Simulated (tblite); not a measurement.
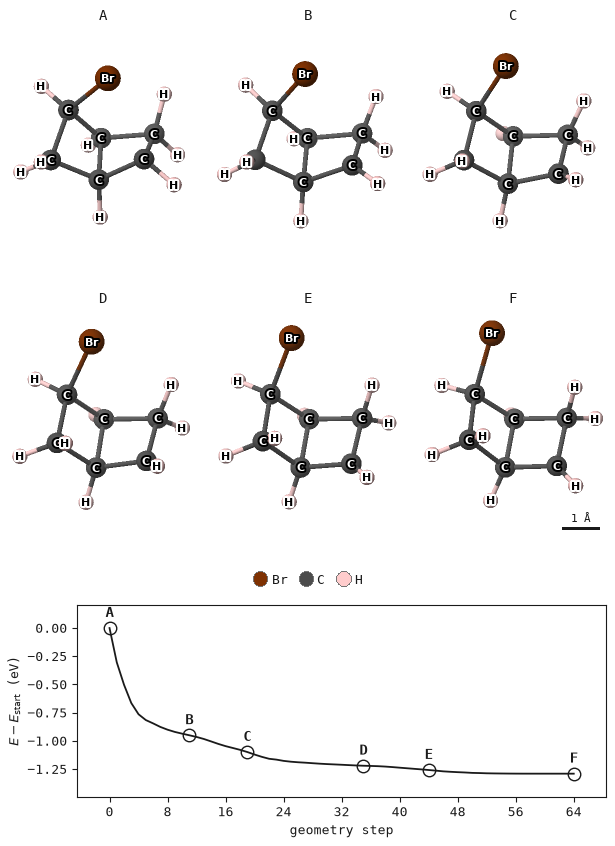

Frames of a relaxation of C6H8Br (multiplicity 2), marked on the history of the run. Style: ball-and-stick. Shown at a tilt.

Method: tblite, GFN2-xTB geometry optimisation, gas phase. 

> Describe the path.

The atom that moves furthest after the best rigid fit is the Br atom (1.22 Å). Largest moves by element: Br 1.22 Å, H 0.94 Å, C 0.81 Å. Near-neighbour distances that change, for instance: Br–C 2.513 → 4.064 Å, Br–C 2.834 → 3.303 Å, C–C 1.481 → 1.562 Å, C–C 1.484 → 1.540 Å. Among the angles between lasting bonds that change: C–C–H 108.6° → 131.9°, C–C–H 117.4° → 131.8°, Br–C–H 114.1° → 105.1°. Among other motions, torsion angles change about C–C by about 40°, C–C by about 40°, C–C by about 35°. Over 64 geometry steps the energy falls by 1.290 eV. From step 0 to 11: a C atom moves most (0.28 Å), energy −0.950 eV. From step 11 to 19: an H atom moves most (0.31 Å), energy −0.149 eV. From step 19 to 35: an H atom moves most (0.37 Å), energy −0.121 eV. From step 35 to 44: an H atom moves most (0.37 Å), energy −0.038 eV. From step 44 to 64: an H atom moves most (0.32 Å), energy −0.032 eV.

| step | E − E(0), eV |
| --- | --- |
| 0 | 0.0000 |
| 1 | -0.3039 |
| 2 | -0.5026 |
| 3 | -0.6645 |
| 4 | -0.7638 |
| 5 | -0.8150 |
| 6 | -0.8444 |
| 7 | -0.8759 |
| 8 | -0.9005 |
| 9 | -0.9202 |
| 10 | -0.9355 |
| 13 | -0.9828 |
| 16 | -1.0461 |
| 19 | -1.0984 |
| 21 | -1.1411 |
| 24 | -1.1768 |
| 27 | -1.1929 |
| 30 | -1.2053 |
| 33 | -1.2144 |
| 36 | -1.2216 |
| 38 | -1.2272 |
| 41 | -1.2422 |
| 44 | -1.2577 |
| 47 | -1.2735 |
| 50 | -1.2832 |
| 53 | -1.2879 |
| 55 | -1.2893 |
| 58 | -1.2900 |
| 61 | -1.2901 |
| 64 | -1.2902 |

Time and hardware: the GFN2-xTB geometry optimisation behind this (15 atoms in its input) needed 0.69 s on one thread of Arm Neoverse N1, with a peak memory of 0.18 GiB. The host was shared, so the time is rough.
